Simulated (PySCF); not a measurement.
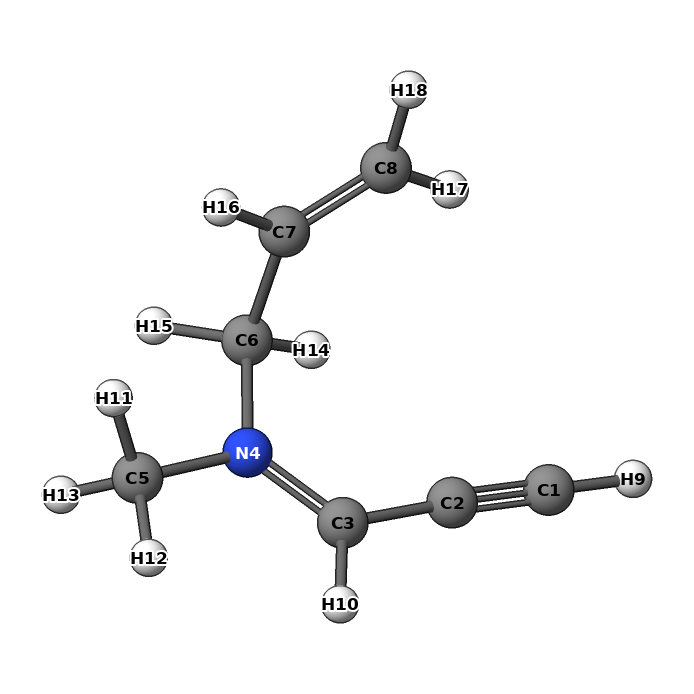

The questions are on isotropic NMR shieldings of the H atoms. Charge +1, singlet. Geometry: an end point of a reaction path computed with GFN2-xTB. Properties computed with GIAO PBE0/pcSseg-1 NMR shielding, non-relativistic, gas phase (PySCF 2.14.0).

Give the isotropic NMR shieldings of the H atoms atom by atom.

```json
{"atom": "H9", "σ (ppm)": "25.84"}
{"atom": "H10", "σ (ppm)": "24.00"}
{"atom": "H11", "σ (ppm)": "27.47"}
{"atom": "H12", "σ (ppm)": "27.83"}
{"atom": "H13", "σ (ppm)": "27.70"}
{"atom": "H14", "σ (ppm)": "26.63"}
{"atom": "H15", "σ (ppm)": "27.38"}
{"atom": "H16", "σ (ppm)": "25.37"}
{"atom": "H17", "σ (ppm)": "25.38"}
{"atom": "H18", "σ (ppm)": "25.24"}
```

Cost: the PBE0/pcSseg-1 NMR shielding run behind this (18 atoms in its input) took 42 s of wall time on one thread of Arm Neoverse N1, with a peak memory of 0.86 GiB. The host was shared with other jobs.
